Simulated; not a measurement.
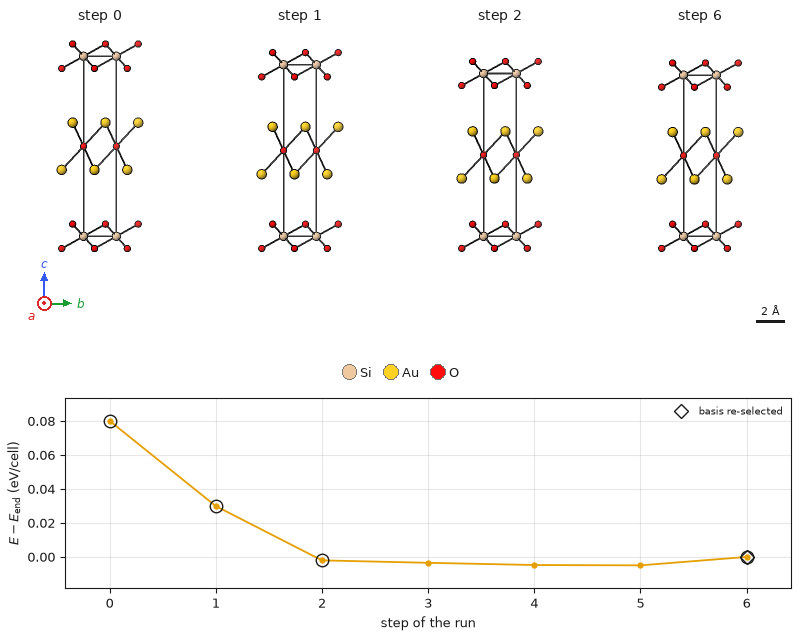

Frames of a relaxation of crystalline SiAu2O3 (built on the CaSm2S3-164 type type), marked on the history of the run. Style: ball-and-stick. Shown: the cell of the calculation, along the a axis.

Computed with an electronic-structure code, DFT, r2SCAN+rVV10, plane waves, PAW. Set-up: plane-wave cutoff 500 eV; k-point mesh 12 × 12 × 2; occupations fermi dirac; smearing width 0.03 eV; no spin polarisation; cell and atoms relaxed; force threshold 0.01 eV/Å; at most 120 steps.

Q: Describe the path.

A: Over 5 accepted moves (6 points after the start) the energy falls by 80.2 meV per cell of the calculation. The largest force component goes from 0.23 to 0.007 eV/Å. Pressure: −0.83 GPa at the start and 0.02 GPa at the end. At 1 point the geometry stayed and the basis and grid were re-selected for the new cell (energy shift of 5.0 meV per cell of the calculation at most each time). The largest moves relative to the cell, 0.18 Å, are those of Au atoms. Largest moves by element: Au 0.18 Å, O 0.08 Å. Si stays in place. Cell: a = b 2.756 → 2.758 Å (+0.1 %), c 13.105 → 11.731 Å (−10.5 %). Volume −10.3 %. Some distances before and after: O–Si 1.823 → 1.818 Å. The space group stays P-3m1 (No. 164). Energy changes below include the shifts from bases selected anew. From step 0 to 1: Au atoms move most (0.09 Å), volume −4.7 %, energy −50.2 meV per cell of the calculation. From step 1 to 2: Au atoms move most (0.08 Å), volume −5.2 %, energy −32.0 meV per cell of the calculation. From step 2 to 6: Au atoms move most (0.02 Å), volume −0.8 %, energy +2.0 meV per cell of the calculation.

```tsv
step	E − E(0), meV/atom	largest force component, eV/Å	pressure, GPa	volume, Å³/atom	note
0	0.00	0.2347	-0.83	14.367	
1	-8.37	0.0574	-0.76	13.699	
2	-13.70	0.1067	0.69	12.985	
3	-13.94	0.0706	-0.15	12.753	
4	-14.15	0.0150	-0.17	12.912	
5	-14.19	0.0041	0.01	12.882	
6	-13.36	0.0070	0.02	12.882	same geometry, new basis
```

The r2SCAN+rVV10 relaxation behind this (6 atoms in its input) took 72 s of wall time on 2 threads of Arm Neoverse V2, with a peak memory of 0.74 GiB. The command was `dft run input.yaml --threads 2 --pin off --max-ram 2211MiB --backend cpu --events-out ev --progress --plain --runs-dir out`. The host was shared with other jobs. The program was a development build.
